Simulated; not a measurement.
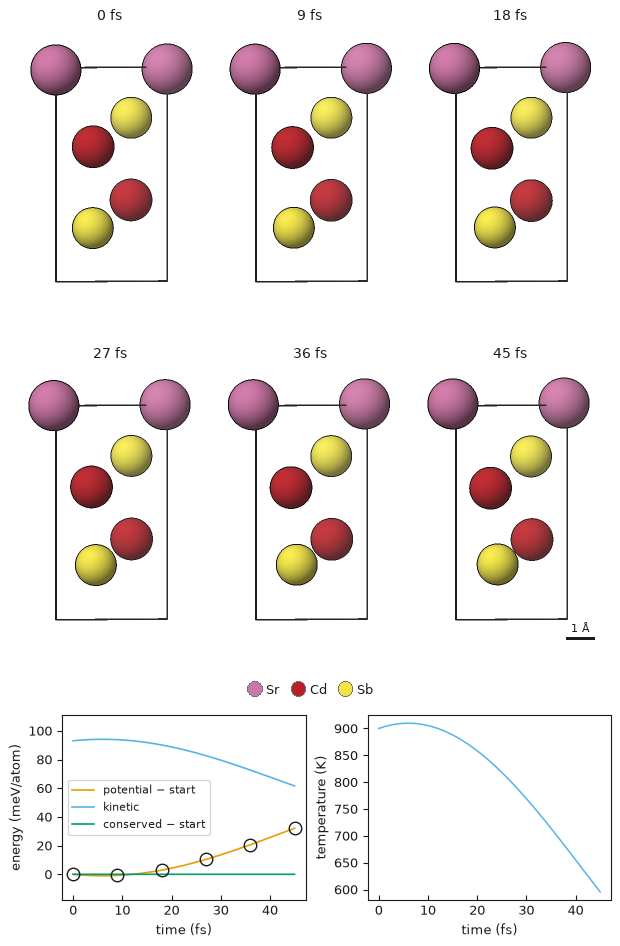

A Born-Oppenheimer molecular dynamics run of a 5-atom cell of SrCd2Sb2, 45 fs long. Frames and the history of the run. A spheres-only model of the reduced simulation cell, seen along the b axis. Lengths and directions refer to the drawn axes.

Theory: DFT, PAW plane waves, LDA. Run with plane-wave cutoff 420 eV; k-point mesh 4 × 4 × 2; Fermi-Dirac smearing 0.05 eV; Nosé-Hoover thermostat (NVT); set temperature 900 K; time step 1.5 fs.

The input:
```yaml
crystal:
  lattice:
    - [2.367403, 3.980845, 0.041217]
    - [-2.374969, 3.985213, 0.051933]
    - [-0.0178, 0.089334, 7.836952]
  atoms:
    - { symbol: Sr, position: [0.998856, 0.019999, 0.990013] }
    - { symbol: Cd, position: [0.334288, 0.320035, 0.629679] }
    - { symbol: Cd, position: [0.674244, 0.65622, 0.379813] }
    - { symbol: Sb, position: [0.33077, 0.345466, 0.249677] }
    - { symbol: Sb, position: [0.676555, 0.672594, 0.763629] }
kpoints:
  mp_grid: { grid: [4, 4, 2] }
magnetization:
  spin_polarized: false
scf:
  occupations: { method: fermi_dirac, width: 0.05 }
hamiltonian:
  pseudopotentials: { kind: paw }
  xc: lda
basis:
  ecutwfc: 420
md:
  timestep: 1.5
  n_steps: 30
  ensemble: nvt_nose_hoover
  temperature: 900.0
  initial_velocities: maxwell_boltzmann
  seed: 381176
```

Command:
```bash
dft run input.yaml --threads 2 --pin off --max-ram 2560MiB --backend cpu --events-out ev --progress --plain --runs-dir out
```

### What happens in this trajectory?

The mean temperature in the second half is 724 K (standard deviation 76 K). The potential energy is still drifting at the end, so the run hasn't reached equilibrium. The potential energy in the second half lies on average 18.4 meV per atom above the first frame. Root-mean-square distances from the starting positions over the second half, with the common drift of all atoms taken out: Sr 0.19 Å, Sb 0.13 Å, Cd 0.11 Å. The run lasts only 45 fs, too short to tell vibration from diffusion.

Limits of the set-up: the k-point mesh is coarse for a cell with partly filled bands.

Cost: 84 s on 2 threads of Intel(R) Xeon(R) Platinum 8488C (Sapphire Rapids), with other jobs on the host, peak memory 0.54 GiB.
